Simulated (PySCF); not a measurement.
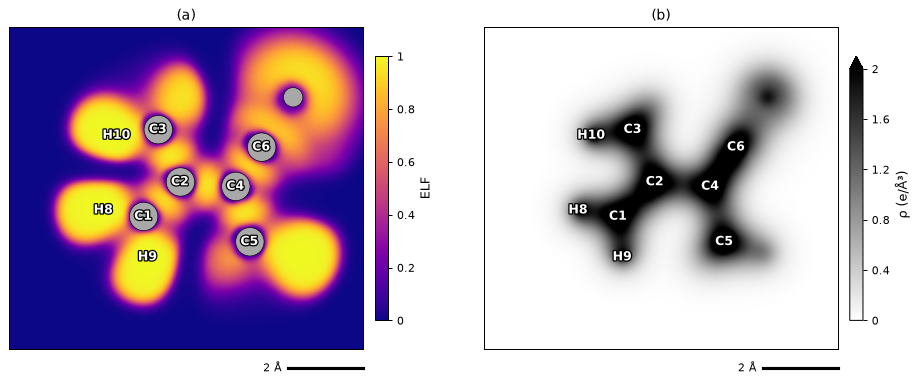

Figure. C6H8S. (a) electron localisation function; (b) electron density on the plane of atoms C2, C4 and C5. Grey discs cover the atomic cores in the ELF map.

Geometry: GFN2-xTB, normal-mode sample at 600 K.

All numbers below come from PySCF, PBE0/pcSseg-1, SCF density, gas phase, non-relativistic.

Input

```
{"job": {"kind": "nmr", "xc": "PBE0", "basis": "pcSseg-1"}, "charge": 0, "multiplicity": 1}
C      0.875181    -0.478963     1.424176
C      0.508550    -0.153610     0.166408
C      1.684117     0.483888    -0.544219
C     -0.815135    -0.031077    -0.469454
C     -1.862039    -0.596165     0.468134
C     -0.912526     0.646690    -1.527926
S     -1.020233     1.631697    -2.795483
H      1.878145    -0.578362     1.800711
H      0.248916    -0.924962     2.186452
H      2.560478     0.236782     0.089352
H      1.626909     1.626542    -0.341377
H      1.617737     0.304134    -1.652911
H     -2.958410    -0.830267     0.048675
H     -1.817633     0.168790     1.340281
H     -1.438138    -1.576374     0.979418
```

Launched as:

```sh
OMP_NUM_THREADS=1 python probes_run.py task.json out
```

Question: Read the bonding off the picture.

Answer:
- The plane passes through C and H nuclei.
- C–C (1.26 Å): ρ at the midpoint is about 2.6 e/Å³; the ELF peaks at about 0.90 between the atoms (a multiple bond).
- C–H (1.08 Å): the density is about 2 e/Å³ at the midpoint; the ELF climbs to about 1 towards the hydrogen, as it does in any bond to H; a covalent bond by its length.
- C–C (1.35 Å): ρ at the midpoint is about 2.2 e/Å³; the ELF peaks at about 0.90 between the atoms (a covalent bond).
- The ELF also peaks beside S7, away from the bonds: lone-pair regions.

Time and hardware: the PBE0/pcSseg-1 NMR shielding run behind this (15 atoms in its input) needed 1.7 min of wall time on one thread of Intel Xeon at 2.5 GHz, with a peak memory of 0.71 GiB. The host was shared, so the time is rough.
